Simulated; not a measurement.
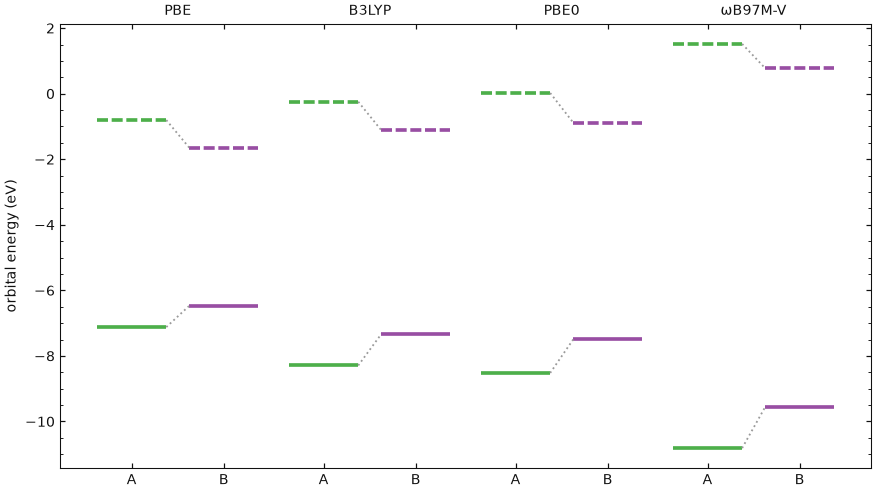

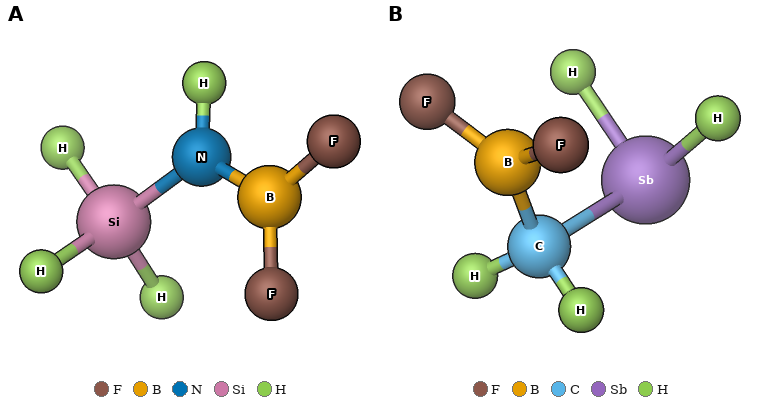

One change: A, BSiNH₄F₂ (SMILES FB(F)N[SiH3]), becomes B, CH₄BF₂Sb (SMILES FB(F)[CH2][SbH2]). SiNH₄ (bound through N) on B is replaced by CH₄Sb (bound through C). HOMO (solid) and LUMO (dashed) computed in def2-TZVPP at PBE0-D4/def2-TZVP geometries, both minima by their frequencies, gas phase. Empty levels above zero depend strongly on the basis.

> What does the change do to HOMO and LUMO?

PBE: the HOMO rises by 0.65 eV, the LUMO falls by 0.85 eV, and the separation goes from 6.32 to 4.82 eV. B3LYP: the HOMO rises by 0.96 eV, the LUMO falls by 0.87 eV, and the separation goes from 8.05 to 6.22 eV. PBE0: the HOMO rises by 1.02 eV, the LUMO falls by 0.90 eV, and the separation goes from 8.54 to 6.61 eV. ωB97M-V: the HOMO rises by 1.25 eV, the LUMO falls by 0.74 eV, and the separation goes from 12.33 to 10.34 eV.

> Do the functionals agree on the effect?

They agree on the direction for both levels; the HOMO shift lies between 0.65 and 1.25 eV and the LUMO shift between −0.90 and −0.74 eV, while the separations themselves differ by up to 6.0 eV between functionals.

Caveats: core potentials past krypton; spin-orbit coupling is left out, and with Sb it can shift these values; one conformer of each flexible molecule.
